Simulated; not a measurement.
C4H16N4Ni···H2O···H2O (charge +2)

Input

```
crystal:
  periodic: [false, false, false]
  atoms:
    - {symbol: Ni, position_ang: [-0.321828, 0.192207, -0.668335]}
    - {symbol: O, position_ang: [0.383531, -0.443157, 3.389707]}
    - {symbol: H, position_ang: [0.639406, 0.258529, 4.024409]}
    - {symbol: H, position_ang: [0.097906, -1.181873, 3.967099]}
    - {symbol: O, position_ang: [2.125925, -1.056406, 1.339433]}
    - {symbol: H, position_ang: [1.738544, -0.875730, 2.232400]}
    - {symbol: H, position_ang: [2.977725, -1.505185, 1.503979]}
    - {symbol: N, position_ang: [-1.187316, 0.447640, 1.048203]}
    - {symbol: C, position_ang: [-1.390895, 1.909214, 1.290552]}
    - {symbol: C, position_ang: [-1.726079, 2.545292, -0.042716]}
    - {symbol: N, position_ang: [-0.679490, 2.077360, -1.006519]}
    - {symbol: H, position_ang: [-2.108899, -0.022975, 1.024313]}
    - {symbol: H, position_ang: [-0.675633, 0.038005, 1.865574]}
    - {symbol: H, position_ang: [-2.181246, 2.093008, 2.046989]}
    - {symbol: H, position_ang: [-0.443275, 2.321780, 1.693998]}
    - {symbol: H, position_ang: [-2.711840, 2.198429, -0.414249]}
    - {symbol: H, position_ang: [-1.762518, 3.652453, 0.016277]}
    - {symbol: H, position_ang: [0.189978, 2.620595, -0.855501]}
    - {symbol: H, position_ang: [-0.970778, 2.302694, -1.972081]}
    - {symbol: N, position_ang: [0.068529, -1.656944, -0.306528]}
    - {symbol: C, position_ang: [0.479542, -2.354794, -1.557020]}
    - {symbol: C, position_ang: [1.325319, -1.363802, -2.330053]}
    - {symbol: N, position_ang: [0.526847, -0.096111, -2.391091]}
    - {symbol: H, position_ang: [0.898430, -1.598662, 0.366696]}
    - {symbol: H, position_ang: [-0.677265, -2.188726, 0.168069]}
    - {symbol: H, position_ang: [1.038359, -3.287767, -1.334665]}
    - {symbol: H, position_ang: [-0.425496, -2.641201, -2.132346]}
    - {symbol: H, position_ang: [2.266307, -1.141659, -1.787745]}
    - {symbol: H, position_ang: [1.590157, -1.726362, -3.344186]}
    - {symbol: H, position_ang: [-0.210219, -0.194038, -3.113151]}
    - {symbol: H, position_ang: [1.126251, 0.678209, -2.721520]}
basis:
  gaussian: {orbitals: def2-TZVP, fitting: {mean_field: def2-universal-jkfit}, initial_orbitals: start.molden}
total_charge: 2
hamiltonian: {xc: pbe0, dispersion: d4}
scf: {omitted_lower_state_checks: [starts]}
output: {orbitals: {seedname: orbitals}}
```

Run with:

```sh
dft run in.yaml --threads 2 --pin off --events-out ev --progress --plain --max-ram 22528MiB --backend cuda --devices 0, --max-vram 18GiB
```

Geometry: PBE-D4/def2-SVP.

Method: RKS PBE0-D4/def2-TZVP.

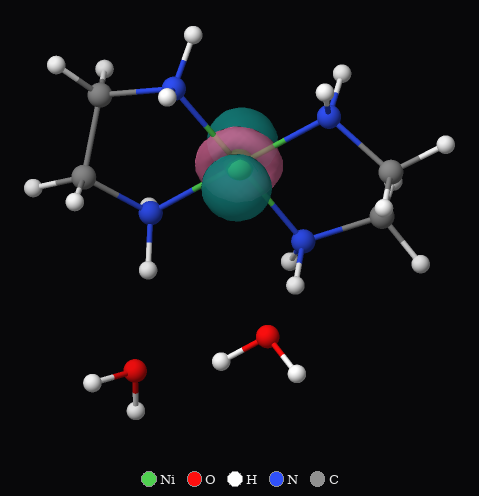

Figure 1. One frontier orbital at ±0.2 Å⁻³ᐟ² (teal and pink are the two phases), seen across its widest extent.

Which orbital is it: HOMO or LUMO?

Answer. The HOMO, at −14.72 eV. It lies mainly on Ni1 (about 90 %).

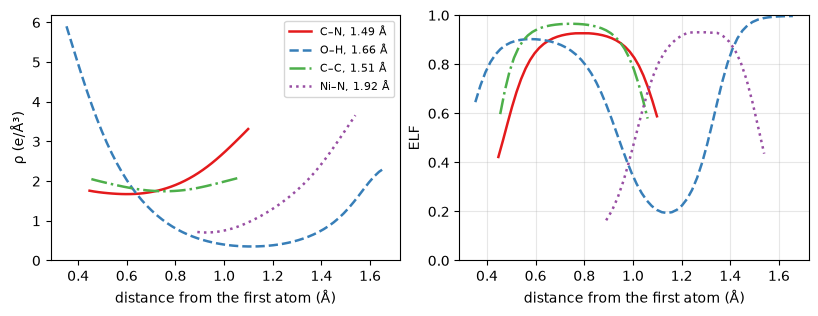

Figure 2. Total electron density and ELF along straight lines between neighbouring atoms. The curves leave out the atomic cores.

Compare the contacts.

Answer. C–N (1.49 Å): ρ at the midpoint is about 1.8 e/Å³; the ELF peaks at about 0.95 between the atoms: a shared electron pair.
O5···H24 (1.66 Å): the density falls to about 0.35 e/Å³ on the way; the ELF dips to about 0.20 between them: a closed-shell contact with the geometry of a hydrogen bond.
C–C (1.51 Å): ρ is about 1.7 e/Å³ halfway; the ELF peaks at about 0.95 between the atoms (a covalent bond).
Ni–N (1.92 Å): the density is about 0.72 e/Å³ at the midpoint; the ELF peaks at about 0.95 in the valence shell of N, 0.7 Å from its nucleus, and is about 0.35 at the midpoint.

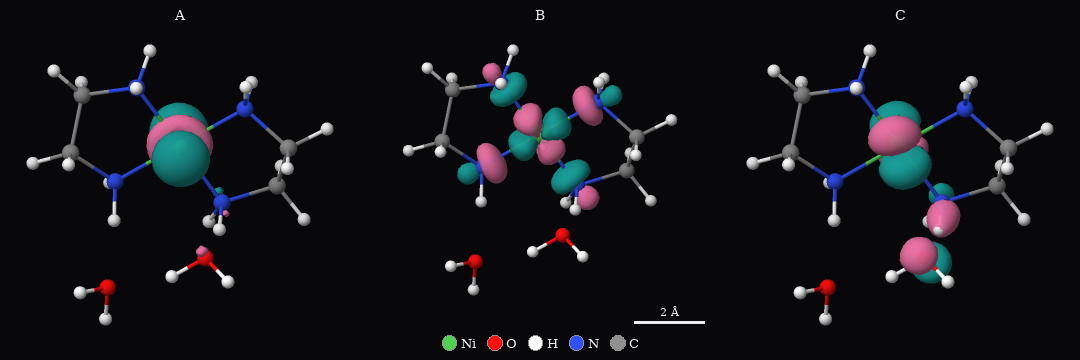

Figure 3. Three frontier orbitals at ±0.15 Å⁻³ᐟ² (teal and pink are the two phases), in no order.

Which picture is the HOMO−1, the HOMO and the LUMO?

Answer. C is the HOMO−1 (−15.31 eV). Its weight (Hirshfeld) is mainly on Ni1 (about 75 %) and O5 (about 10 %). A is the HOMO (−14.72 eV). By Hirshfeld shares it lies mainly on Ni1 (about 90 %). B is the LUMO (−8.95 eV). It lies mainly on Ni1 (about 65 %), N20 (about 5 %), N8 (about 5 %) and N23 (about 5 %).

What is the HOMO–LUMO gap?

Answer. 5.77 eV between the orbital energies.

Timing: the PBE0-D4/def2-TZVP single point behind this (31 atoms in its input) took 4.6 s on one NVIDIA H100 GPU, with 2 threads of AMD EPYC 7R13. The host and GPU were shared, so the time is rough. The program was a development build.
